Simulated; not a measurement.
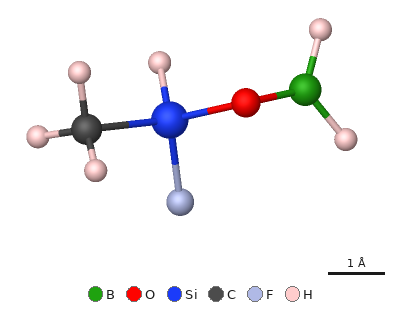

CH6BFOSi (coarse preliminary run), before the relaxation. Style: ball-and-stick. Shown at a tilt.

The start comes from a force field.

The calculation used RKS PBE-D4/def2-SVP.

Input
```yaml
crystal:
  periodic: [false, false, false]
  atoms:
    - {symbol: B, position_ang: [-0.499300, 1.660500, 1.421900]}
    - {symbol: O, position_ang: [0.359200, 0.602000, 1.097600]}
    - {symbol: Si, position_ang: [-0.222400, -0.045600, -0.408900]}
    - {symbol: C, position_ang: [0.845700, -1.590100, -0.779400]}
    - {symbol: F, position_ang: [0.057300, 1.063100, -1.653600]}
    - {symbol: H, position_ang: [-0.293100, 2.819600, 1.054200]}
    - {symbol: H, position_ang: [-1.482300, 1.512400, 2.073300]}
    - {symbol: H, position_ang: [-1.581000, -0.372200, -0.318000]}
    - {symbol: H, position_ang: [1.855700, -1.341700, -0.806500]}
    - {symbol: H, position_ang: [0.614300, -2.340200, 0.058000]}
    - {symbol: H, position_ang: [0.411400, -2.024700, -1.718000]}
basis:
  gaussian: {orbitals: def2-SVP}
hamiltonian: {xc: pbe, dispersion: d4}
relax: {f_tol: 0.03, max_steps: 200}
```

Run as
```bash
dft run in.yaml --threads 4 --pin off --events-out ev --progress --plain --max-ram 10444MiB
```

What does the optimiser find from here?

Answer. After 13 accepted moves (14 points after the start) the energy has fallen by 90.5 kJ/mol. Largest force component: 4 eV/Å at the start, 0.026 eV/Å at the end. The line search rejected the trial step at point 10 of the run, counted from 0. H6 moves most after the best rigid fit: 1.32 Å. By element the largest moves are H 1.32 Å, O 0.73 Å, F 0.61 Å, Si 0.27 Å, C 0.12 Å, B 0.11 Å. Some distances before and after: Si3–H8 1.400 → 1.498 Å, C4–H9 1.040 → 1.109 Å, Si3–C4 1.914 → 1.859 Å, Si3–F5 1.690 → 1.635 Å. Bond angles that change, for instance: B1–O2–Si3 106.1° → 131.3°, H9–C4–H11 116.5° → 108.5°, H6–B1–H7 114.8° → 122.0°. Among other motions, groups turn about B1–O2 by about 90°, O2–Si3 by about 45°. The run took 18 s on 4 threads of Arm Neoverse V2 (shared host).

Final geometry:

```xyz
11

B    -0.4245    1.6909    1.5024
O     0.2327    1.0247    0.5158
Si   -0.3216   -0.0582   -0.6631
C     0.8112   -1.5319   -0.6748
F    -0.2127    0.7331   -2.0901
H     0.2277    2.4386    2.2105
H    -1.6281    1.5287    1.6654
H    -1.7681   -0.3638   -0.4220
H     1.8641   -1.2073   -0.7983
H     0.7293   -2.0907    0.2796
H     0.5555   -2.2209   -1.5046
```

The end point in the same view:

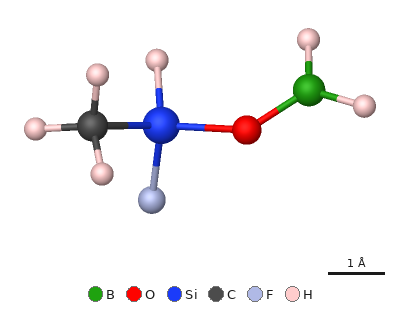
